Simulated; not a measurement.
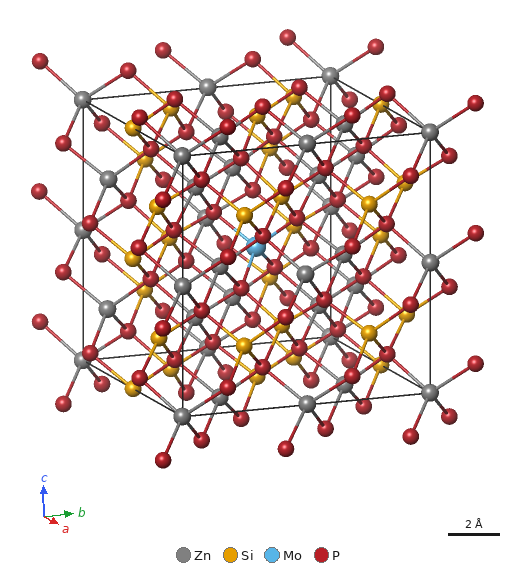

A defect cell of composition Zn$_{16}$Si$_{15}$MoP$_{32}$ (cell charge −1), before the relaxation. The picture is a ball-and-stick view of the cell of the calculation, reduced to other axes, seen slightly off an axis. Lengths and directions refer to the drawn axes.

Level of theory: DFT, PBEsol, PAW, plane waves.

(plane-wave cutoff 420 eV; k-point mesh 1 × 1 × 1; mesh shifted by (0.25, 0.25, 0.25); collinear spin; atoms relaxed in a fixed cell; force threshold 0.03 eV/Å; at most 80 steps)

```
CELL_PARAMETERS angstrom
10.70463 -0.00005 -0.00001
-0.00005 10.70463 -0.00001
-0.00001 -0.00001 10.44518
ATOMIC_POSITIONS crystal
Zn 0.99797 0.00094 0.00050
Zn 0.00008 0.50037 0.00009
Zn 0.50234 0.00295 0.00114
Zn 0.49605 0.50166 0.99887
Zn 0.99768 0.25135 0.24958
Zn 0.00134 0.74949 0.25144
Zn 0.50263 0.25036 0.24503
Zn 0.50160 0.74830 0.24915
Zn 0.25024 0.99851 0.75036
Zn 0.24895 0.50136 0.75313
Zn 0.75262 0.00130 0.75242
Zn 0.75077 0.50009 0.74750
Zn 0.24922 0.25134 0.50245
Zn 0.25166 0.75180 0.50273
Zn 0.75128 0.25191 0.50057
Zn 0.74840 0.75082 0.50059
Si 0.00157 0.99918 0.49811
Si 0.00019 0.49863 0.49956
Si 0.50140 0.00091 0.49944
Si 0.25343 0.99950 0.25075
Si 0.24749 0.50207 0.24801
Si 0.74953 0.99766 0.24904
Si 0.74960 0.50427 0.25119
Si 0.24737 0.24941 0.00181
Si 0.24966 0.74986 0.00017
Si 0.75233 0.25186 0.00087
Si 0.75371 0.74676 0.99872
Si 0.00363 0.24830 0.75233
Si 0.99693 0.75322 0.75221
Si 0.50129 0.25230 0.74782
Si 0.49951 0.74552 0.74806
Mo 0.49676 0.49925 0.49977
P 0.13121 0.12735 0.12639
P 0.13238 0.62830 0.12617
P 0.63455 0.12531 0.12489
P 0.63509 0.62290 0.12507
P 0.11851 0.12688 0.62653
P 0.11583 0.62417 0.62338
P 0.62172 0.12561 0.62577
P 0.61302 0.62482 0.62286
P 0.36632 0.37545 0.12374
P 0.36617 0.87054 0.12583
P 0.87039 0.37737 0.12338
P 0.86863 0.87288 0.12931
P 0.37264 0.11779 0.37662
P 0.37598 0.61649 0.37666
P 0.87792 0.12001 0.37514
P 0.87661 0.61860 0.37627
P 0.12300 0.38194 0.37342
P 0.12366 0.88084 0.37506
P 0.62258 0.38290 0.37705
P 0.62138 0.88323 0.37348
P 0.12605 0.36942 0.87775
P 0.12679 0.87093 0.87442
P 0.62145 0.36567 0.87607
P 0.62640 0.87012 0.87580
P 0.38677 0.37710 0.62701
P 0.38550 0.87678 0.62791
P 0.88004 0.37681 0.62419
P 0.88066 0.87918 0.62738
P 0.37289 0.12915 0.87564
P 0.37448 0.63193 0.87431
P 0.87749 0.13176 0.87211
P 0.87402 0.63249 0.87281
```

What does the optimiser find from here?

Answer. Si31 moves most: 0.11 Å roughly along [1 1 2]. By element the largest moves are Si 0.11 Å, P 0.10 Å, Zn 0.07 Å, Mo 0.03 Å. The cell stays as it was. Among the contacts that change: Mo32–P57 2.205 → 2.307 Å, Zn3–P42 2.415 → 2.330 Å, Mo32–P46 2.214 → 2.298 Å, Si31–P56 2.325 → 2.243 Å. Among the angles between lasting bonds that change: P56–Si31–P58 106.2° → 110.9°, P45–Zn7–P51 109.5° → 113.4°, Zn7–P51–Mo32 110.0° → 106.1°. The energy falls by 0.749 eV per cell of the calculation in 3 geometry steps. Largest force component: 1.4 eV/Å at the start, 0.01 eV/Å at the end.

History of the run:

| step | E − E(0), meV/atom | largest force component, eV/Å |
| --- | --- | --- |
| 0 | 0.00 | 1.3712 |
| 1 | -10.20 | 0.4066 |
| 2 | -11.61 | 0.0856 |
| 3 | -11.70 | 0.0102 |

The end point in the same view:

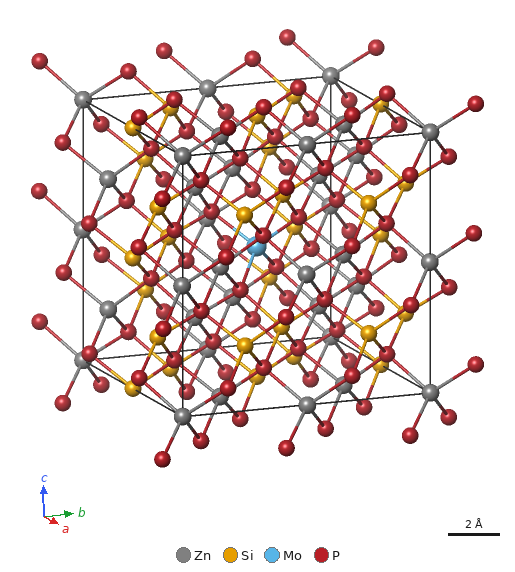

Limits of the set-up: the cell is charged, on a uniform background, and energies carry no finite-size correction.

Timing: the PBEsol relaxation behind this (64 atoms in its input) needed 14 s of wall time on one NVIDIA GB300 GPU, with 8 threads of Arm Neoverse V2. The command was `dft run in.yaml --threads 8 --pin off --max-ram 118750MiB --runs-dir r --events-out ev --progress --plain --backend cuda --devices 0,`. The host was shared, and the program was a development build.
